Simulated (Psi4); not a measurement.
# C2H4N (SMILES [H]/[C]=N/C) at UB3LYP/6-31G(d) (spherical functions)

Aim: the energy change on altering one bond length of C2H4N at UB3LYP/6-31G* (spherical functions), from 2 runs. 

The results are computed with Psi4 1.11.

4 further runs of the same task are left out: 3 that didn't finish, 1 set aside as unsound or not needed.

### 1 The structure to begin with

C2H4N: 7 atoms, total charge 0, spin state doublet. As SMILES, `[H]/[C]=N/C`. The coordinates come from a GFN2-xTB relaxation.

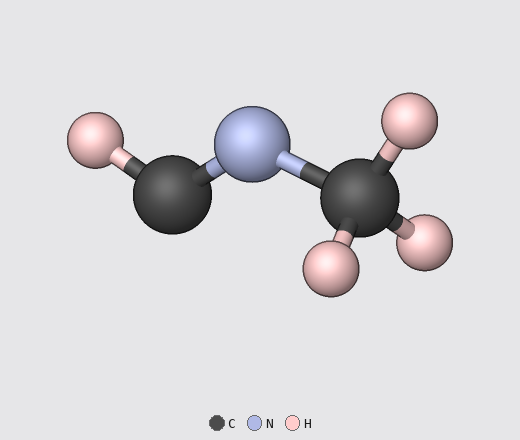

Viewed from a chosen angle; carbon dark grey, nitrogen light blue, hydrogen pink.

### 2 A single-point energy at UB3LYP/6-31G(d) (spherical functions)

The input, calc.dat:

```
memory 1600 mb

molecule m {
  0 2
  C     -1.234080    -0.585500    -0.745890
  N     -0.626320     0.006110     0.147180
  C      0.768900     0.264240     0.287980
  H     -2.307290    -0.699770    -0.704770
  H      1.333000    -0.665780     0.392390
  H      0.903430     0.862130     1.190620
  H      1.162370     0.818570    -0.567510
  symmetry c1
  no_reorient
  no_com
}

set {
  basis                6-31G*
  reference            uks
  puream               true
  e_convergence        1e-09
  d_convergence        1e-08
  scf_type             pk
  dft_radial_points    99
  dft_spherical_points 590
  maxiter              200
}

energy_value, wavefunction = energy('b3lyp', return_wfn=True)
oeprop(wavefunction, 'WIBERG_LOWDIN_INDICES', 'QUADRUPOLE', 'MULLIKEN_CHARGES')
```

On the command line:

```bash
psi4 -i calc.dat -o calc.out -n 1
```

calc.out:

```text
[...]
  Running in c1 symmetry.
[...]
  Nuclear repulsion =   65.905960009980760
[...]
  Multiplicity = 2
[...]
  Nalpha       = 12
  Nbeta        = 11
[...]
    Number of basis functions: 50
[...]
   @UKS iter   1:  -133.09329213104351   -3.37282e-01   1.15675e-02 DIIS/ADIIS
[...]
   @UKS iter  14:  -133.27278027945553   -1.39266e-12   3.67420e-09 DIIS
[...]
   @S^2 Observed:                7.524886723E-01
[...]
    Orbital Energies [Eh]
    ---------------------
    Alpha Occupied:
       1A    -14.349665     2A    -10.214610     3A    -10.211088
       4A     -0.934489     5A     -0.731116     6A     -0.563627
       7A     -0.480414     8A     -0.448693     9A     -0.432358
      10A     -0.351352    11A     -0.313326    12A     -0.183640
    Alpha Virtual:
      13A     -0.001444    14A      0.114311    15A      0.149961
      16A      0.165719    17A      0.181339    18A      0.202352
      19A      0.327183    20A      0.514651    21A      0.525385
      22A      0.529556    23A      0.605878    24A      0.636228
      25A      0.676848    26A      0.733842    27A      0.793287
[...]
  @UKS Final Energy:  -133.27278027945553
   => Energetics <=
    Nuclear Repulsion Energy =             65.9059600099807597
    One-Electron Energy =                -309.0685295550073306
    Two-Electron Energy =                 125.4340689026774953
    DFT Exchange-Correlation Energy =     -15.5442796371064560
    Empirical Dispersion Energy =           0.0000000000000000
    VV10 Nonlocal Energy =                  0.0000000000000000
    Total Energy =                       -133.2727802794555316
[...]
 Multipole Moments:
 ------------------------------------------------------------------------------------
     Multipole            Electronic (a.u.)      Nuclear  (a.u.)        Total (a.u.)
 ------------------------------------------------------------------------------------
 L = 1.  Multiply by 2.5417464519 to convert [e a0] to [Debye]
 Dipole X            :         11.7829344          -11.4967347            0.2861997
 Dipole Y            :          3.0448676           -2.9661897            0.0786779
 Dipole Z            :          2.7388727           -2.6578431            0.0810296
 Magnitude           :                                                    0.3076788
 L = 2.  Multiply by 1.3450342976 to convert [e a0^2] to [Debye ang]
 Quadrupole XX       :       -100.3246760           88.2005413          -12.1241347
 Quadrupole XY       :        -27.9514357           28.5150350            0.5635993
[...]
  Mulliken Charges: (a.u.)
   Center  Symbol    Alpha    Beta     Spin     Total
       1     C     3.37431  2.72393  0.65037 -0.09824
       2     N     3.74075  3.49950  0.24125 -0.24025
       3     C     3.16774  3.15083  0.01691 -0.31858
       4     H     0.45779  0.38877  0.06902  0.15345
       5     H     0.41972  0.41015  0.00958  0.17013
       6     H     0.41760  0.41780 -0.00020  0.16460
       7     H     0.42208  0.40902  0.01306  0.16889
   Total alpha = 12.00000, Total beta = 11.00000, Total charge = -0.00000
  Wiberg Bond Indices using Orthogonal Lowdin Orbitals:
[...]
```

Run time: 15 s. Hardware: 1 thread of Intel Xeon Platinum 8488C (Sapphire Rapids), shared host; peak memory 0.77 GiB.

### 3 The distorted shape: energy and gradient at UB3LYP/6-31G(d) (spherical functions)

The input, c2h4n.xyz:

```xyz
7
C2H4N
C     -1.443318    -0.624211    -0.767005
N     -0.835558    -0.032601     0.126065
C      0.768900     0.264240     0.287980
H     -2.516528    -0.738481    -0.725885
H      1.333000    -0.665780     0.392390
H      0.903430     0.862130     1.190620
H      1.162370     0.818570    -0.567510
```

The input, c2h4n.py:

```python
import psi4

psi4.set_memory('1600 MB')
psi4.set_num_threads(1)
psi4.set_output_file('run.log', False)

with open('c2h4n.xyz') as f:
    atoms = ''.join(f.readlines()[2:])
molecule = psi4.geometry('0 2\n' + atoms + 'symmetry c1')

psi4.set_options({
    'reference': 'uks',
    'puream': True,
    'e_convergence': 1e-09,
    'd_convergence': 1e-08,
    'scf_type': 'pk',
    'dft_radial_points': 99,
    'dft_spherical_points': 590,
    'maxiter': 200,
})

e_tot, wfn = psi4.gradient("b3lyp/6-31G*", molecule=molecule, return_wfn=True)
psi4.oeprop(wfn, "LOWDIN_CHARGES", "DIPOLE", "QUADRUPOLE", title="B3LYP")
print('gradient / Eh bohr^-1')
print(e_tot.np.round(6))
print(f'energy = {wfn.energy():.10f} Eh')
```

On the command line:

```bash
python c2h4n.py
```

run.log, shortened:

```text
[...]
  Running in c1 symmetry.
[...]
  Nuclear repulsion =   62.548735438184266
[...]
  Multiplicity = 2
[...]
  Nalpha       = 12
  Nbeta        = 11
[...]
    Number of basis functions: 50
[...]
   @UKS iter   1:  -133.10389222373132   -5.77207e-01   1.06432e-02 DIIS/ADIIS
[...]
   @UKS iter  14:  -133.26013905756525   -1.53477e-12   4.37300e-09 DIIS
[...]
   @S^2 Observed:                7.530089750E-01
[...]
  @UKS Final Energy:  -133.26013905756525
   => Energetics <=
    Nuclear Repulsion Energy =             62.5487354381842664
    One-Electron Energy =                -302.5025423250683048
    Two-Electron Energy =                 122.1708478513055809
    DFT Exchange-Correlation Energy =     -15.4771800219868005
    Empirical Dispersion Energy =           0.0000000000000000
    VV10 Nonlocal Energy =                  0.0000000000000000
    Total Energy =                       -133.2601390575652545
[...]
  -Total Gradient:
     Atom            X                  Y                   Z
    ------   -----------------  -----------------  -----------------
       1       -0.021302851827    -0.002487175292     0.000683525273
       2       -0.051892817361    -0.014919235192    -0.014883460477
       3        0.040691036507     0.010119086154     0.008697993340
       4        0.013322772326     0.002730088588     0.001732176168
       5        0.006200352817     0.003494280280     0.000838064523
       6        0.006488060985     0.000676061516    -0.000058312272
       7        0.006493771718     0.000386304334     0.002988860201
[...]
 Multipole Moments:
 ------------------------------------------------------------------------------------
     Multipole            Electronic (a.u.)      Nuclear  (a.u.)        Total (a.u.)
 ------------------------------------------------------------------------------------
[...]
```

The script printed:

```text
gradient / Eh bohr^-1
[[-2.1303e-02 -2.4870e-03  6.8400e-04]
 [-5.1893e-02 -1.4919e-02 -1.4883e-02]
 [ 4.0691e-02  1.0119e-02  8.6980e-03]
 [ 1.3323e-02  2.7300e-03  1.7320e-03]
 [ 6.2000e-03  3.4940e-03  8.3800e-04]
 [ 6.4880e-03  6.7600e-04 -5.8000e-05]
 [ 6.4940e-03  3.8600e-04  2.9890e-03]]
energy = -133.2601390576 Eh
```

Wall time 17 s (1 thread of Intel Xeon Platinum 8488C (Sapphire Rapids), shared host); peak memory 0.76 GiB.

### 4 Summary of results

Level: UB3LYP/6-31G* (spherical functions).

```
                                                         quantity          value
                                        first shape: total energy  -133.27278 Eh
                                       first shape: dipole moment         0.78 D
                  first shape: HOMO energy (highest over α and β)       -5.00 eV
                   first shape: LUMO energy (lowest over α and β)       -1.43 eV
                                                first shape: ⟨S²⟩          0.752
                                    distorted shape: total energy  -133.26014 Eh
                                   distorted shape: dipole moment         1.04 D
              distorted shape: HOMO energy (highest over α and β)       -4.92 eV
               distorted shape: LUMO energy (lowest over α and β)       -1.45 eV
                                            distorted shape: ⟨S²⟩          0.753
                        distorted shape: largest force on an atom     2.880 eV/Å
energy change with the N2–C3 bond stretched from 1.426 to 1.640 Å       0.344 eV
```

**Reading.** With the N2–C3 bond stretched from 1.426 to 1.640 Å the energy rises by 0.34 eV (7.9 kcal/mol). The first shape isn't relaxed at this level, so the change isn't measured from a minimum. Mulliken charges (first shape) run from -0.32 on C3 to +0.17 on H5; they depend strongly on the basis.
